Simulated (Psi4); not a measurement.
# PBE0/aug-cc-pVDZ run of GaNH4 (SMILES [NH2][GaH2])

What is the vertical singlet–triplet gap of GaNH4 at PBE0/aug-cc-pVDZ? 

Program for the calculation: Psi4 1.11.

1 further run of the same task is left out (set aside as unsound or not needed).

## (1) The structure to begin with

GaNH4: 6 atoms, total charge 0, spin state singlet. SMILES: `[NH2][GaH2]`. The shape comes from GFN2-xTB, which is rough for such elements, and wasn't checked as a minimum.

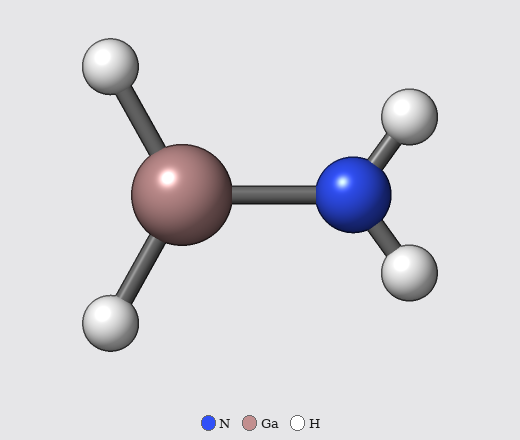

Viewed from a chosen angle; nitrogen blue, gallium pink, hydrogen white.

## (2) The energy at PBE0/aug-cc-pVDZ

calc.in reads:

```
memory 1600 mb

molecule {
  N
  Ga 1 R2
  H 1 R3 2 A3
  H 1 R4 3 A4 2 D4
  H 2 R5 1 A5 3 D5
  H 2 R6 5 A6 1 D6

  R2 = 1.801563
  R3 = 1.01339
  A3 = 125.86379
  R4 = 1.014063
  A4 = 108.45349
  D4 = -179.83083
  R5 = 1.547438
  A5 = 119.13432
  D5 = 0.33675
  R6 = 1.547377
  A6 = 121.77938
  D6 = 179.94573
  symmetry c1
  no_reorient
  no_com
}

set reference rks
set puream true
set e_convergence 1e-09
set d_convergence 1e-08
set scf_type pk
set dft_radial_points 99
set dft_spherical_points 590

energy_value, wavefunction = energy("pbe0/aug-cc-pVDZ", return_wfn=True)
print_variables()
```

Command:

```console
$ psi4 calc.in calc.out -n 1
```

calc.out:

```text
[...]
  Running in c1 symmetry.
[...]
  Nuclear repulsion =  108.900089645734766
[...]
  Multiplicity = 1
[...]
  Nalpha       = 21
  Nbeta        = 21
[...]
    Number of basis functions: 95
[...]
   @RKS iter   1: -1980.76602463826066   -3.00579e+00   1.34802e-02 DIIS/ADIIS
[...]
   @RKS iter  10: -1981.66749414353490   -7.50333e-12   3.70346e-09 DIIS
[...]
    Orbital Energies [Eh]
    ---------------------
    Doubly Occupied:
       1A   -372.938913     2A    -46.084293     3A    -40.800237
       4A    -40.796705     5A    -40.796287     6A    -14.380396
       7A     -5.573082     8A     -3.844513     9A     -3.835530
      10A     -3.835103    11A     -0.889498    12A     -0.862929
      13A     -0.861329    14A     -0.859977    15A     -0.858273
      16A     -0.825981    17A     -0.486566    18A     -0.481302
      19A     -0.361605    20A     -0.307737    21A     -0.275242
[...]
  @RKS Final Energy: -1981.66749414353490
   => Energetics <=
    Nuclear Repulsion Energy =            108.9000896457347665
    One-Electron Energy =               -2977.2471658795930125
    Two-Electron Energy =                 949.4292335160272387
    DFT Exchange-Correlation Energy =     -62.7496514257037035
    Empirical Dispersion Energy =           0.0000000000000000
    VV10 Nonlocal Energy =                  0.0000000000000000
    Total Energy =                      -1981.6674941435348956
[...]
 Multipole Moments:
 ------------------------------------------------------------------------------------
     Multipole            Electronic (a.u.)      Nuclear  (a.u.)        Total (a.u.)
 ------------------------------------------------------------------------------------
 L = 1.  Multiply by 2.5417464519 to convert [e a0] to [Debye]
 Dipole X            :         -0.0031303            0.0039663            0.0008359
 Dipole Y            :          0.0024597           -0.0028964           -0.0004367
 Dipole Z            :          3.5821980           -3.9899692           -0.4077712
 Magnitude           :                                                    0.4077723
[...]
```

Run time: 18 s. Hardware: 1 thread of Intel Xeon 6975P-C (Granite Rapids), shared host; peak memory 1 GiB.

## (3) The triplet: energy and gradient at UPBE0/aug-cc-pVDZ

gah4n.xyz reads:

```xyz
6
GaH4N
N     -0.010890    -0.953070     0.044760
Ga     0.008780     0.846340    -0.041070
H      0.261590    -1.585910    -0.698360
H     -0.294460    -1.503880     0.847580
H      0.468650     1.533200    -1.349240
H     -0.433670     1.663320     1.196330
```

run_ase.py reads:

```python
import numpy as np
from ase.calculators.psi4 import Psi4
from ase.io import read

atoms = read('gah4n.xyz')
calc = Psi4(atoms=atoms, method='pbe0', basis='aug-cc-pVDZ', memory='1600MB', num_threads=1, charge=0, multiplicity=3, label='calc', reference='uks')
calc.psi4.set_options({'puream': True, 'e_convergence': 1e-09, 'd_convergence': 1e-08, 'scf_type': 'pk', 'dft_radial_points': 99, 'dft_spherical_points': 590, 'maxiter': 200})
atoms.calc = calc

forces = atoms.get_forces()
print(f'energy: {atoms.get_potential_energy():.6f} eV')
print('forces / eV A^-1')
print(np.round(forces, 5))
```

Command:

```console
$ python run_ase.py
```

calc.dat:

```text
[...]
  Running in c1 symmetry.
[...]
  Nuclear repulsion =  108.900074512436206
[...]
  Multiplicity = 3
[...]
  Nalpha       = 22
  Nbeta        = 20
[...]
    Number of basis functions: 95
[...]
   @UKS iter   1: -1980.51410724366792   -2.75388e+00   1.31885e-02 ADIIS/DIIS
[...]
   @UKS iter  23: -1981.48475572455004   -5.16138e-11   6.09415e-09 DIIS
[...]
   @S^2 Observed:                2.009003798E+00
[...]
    Orbital Energies [Eh]
    ---------------------
    Alpha Occupied:
       1A   -372.918090     2A    -46.064547     3A    -40.779804
       4A    -40.777633     5A    -40.776763     6A    -14.554606
       7A     -5.552966     8A     -3.820285     9A     -3.819966
      10A     -3.814389    11A     -1.029978    12A     -0.845912
      13A     -0.843257    14A     -0.842796    15A     -0.838438
      16A     -0.835627    17A     -0.625793    18A     -0.568896
      19A     -0.478997    20A     -0.377676    21A     -0.287449
      22A     -0.107034
    Alpha Virtual:
      23A     -0.053421    24A     -0.002222    25A      0.017717
[...]
  @UKS Final Energy: -1981.48475572455004
   => Energetics <=
    Nuclear Repulsion Energy =            108.9000745124362055
    One-Electron Energy =               -2976.4606804598643066
    Two-Electron Energy =                 948.7763819186271803
    DFT Exchange-Correlation Energy =     -62.7005316957490209
    Empirical Dispersion Energy =           0.0000000000000000
    VV10 Nonlocal Energy =                  0.0000000000000000
    Total Energy =                      -1981.4847557245500411
[...]
 Multipole Moments:
 ------------------------------------------------------------------------------------
     Multipole            Electronic (a.u.)      Nuclear  (a.u.)        Total (a.u.)
 ------------------------------------------------------------------------------------
 L = 1.  Multiply by 2.5417464519 to convert [e a0] to [Debye]
 Dipole X            :          0.0145654           -0.0408172           -0.0262518
 Dipole Y            :          1.3492419           -3.9850363           -2.6357944
 Dipole Z            :         -0.0666840            0.1941583            0.1274743
 Magnitude           :                                                    2.6390057
[...]
  -Total Gradient:
     Atom            X                  Y                   Z
    ------   -----------------  -----------------  -----------------
       1        0.001110779357     0.090178334718    -0.004839494923
       2       -0.001127882700    -0.111646440429     0.005435440106
       3       -0.004721085736     0.003197059914     0.007365804605
       4        0.004627446245     0.002102261505    -0.007141502859
       5       -0.000914791096     0.008395769574     0.005863152695
       6        0.001025557546     0.007774424065    -0.006683462801
[...]
```

The script printed:

```text
energy: -53918.946589 eV
forces / eV A^-1
[[-0.05712 -4.63716  0.24886]
 [ 0.058    5.74109 -0.2795 ]
 [ 0.24277 -0.1644  -0.37876]
 [-0.23795 -0.1081   0.36723]
 [ 0.04704 -0.43173 -0.3015 ]
 [-0.05274 -0.39978  0.34368]]
```

It took 57 s on 1 thread of Intel Xeon 6975P-C (Granite Rapids), shared host; peak memory 1.1 GiB.

## (4) What came out

Level: PBE0/aug-cc-pVDZ.

| quantity | value |
| --- | --- |
| singlet: total energy | -1981.66749 Eh |
| singlet: dipole moment | 1.04 D |
| singlet: HOMO energy | -7.49 eV |
| singlet: LUMO energy | -0.83 eV |
| singlet: HOMO–LUMO gap | 6.66 eV |
| triplet: total energy | -1981.48476 Eh |
| triplet: dipole moment | 6.71 D |
| triplet: HOMO energy (highest over α and β) | -2.91 eV |
| triplet: ⟨S²⟩ | 2.009 |
| triplet: largest force on an atom | 5.748 eV/Å |
| vertical energy of the triplet above the singlet | 4.973 eV |

**Reading.** At this shape the triplet lies 4.97 eV (480 kJ/mol) above the singlet.
